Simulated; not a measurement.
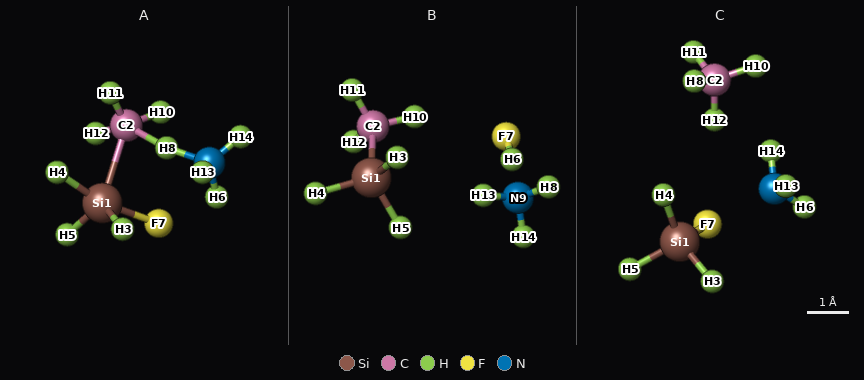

Three geometries of CH₁₀FNSi: a saddle point and the two minima that it joins, in shuffled order. A ball-and-stick model, seen at a tilt. Sticks join atoms that are closer than about 1.2 times the sum of their covalent radii (a little more with hydrogen).

Stationary points at PBE0-D4/def2-TZVP, single-point energies with CCSD(T)/CBS (def2-TZVPP where no basis is named). The energies are electronic, without zero-point or thermal terms, and both ends are the minima reached downhill from the saddle, with any fragments still in contact. CCSD(T)/CBS stands for a frozen-core estimate: MP2 correlation extrapolated from def2-TZVPP and def2-QZVPP, CCSD(T) minus MP2 from the smaller set.

**Identify the saddle point and describe the reaction.**

Frame A is the saddle point. Counted by bonded pieces, B holds CH₆Si + HF + NH₃ and C holds CH₄ + NH₃ + SiH₃F. From B over the saddle to C, bonds form: Si1–F7 (3.70 → 1.73 → 1.61 Å), C2–H8 (5.45 → 1.45 → 1.09 Å), H6–N9 (1.61 → 1.02 → 1.01 Å). Bonds break: Si1–C2 (1.86 → 2.09 → 4.31 Å), H6–F7 (0.97 → 2.04 → 2.90 Å), H8–N9 (1.01 → 1.27 → 3.48 Å). The saddle has one imaginary mode, 1025i cm⁻¹. With CCSD(T)/CBS the barrier is 42.0 kcal/mol from B and 62.9 kcal/mol from C, and C lies 21.0 kcal/mol below B.

Timing: 3 of the runs behind this (PBE0-D4/def2-TZVP vibrational analysis; inputs of 14 atoms) needed 84 to 91 s of wall time each, on 8 threads of Intel Xeon Platinum 8375C. Launch command: `dft run in.yaml --threads 8 --pin off --events-out ev --progress --plain --max-ram 19148MiB`. The hosts were shared with other jobs. The program was a development build.
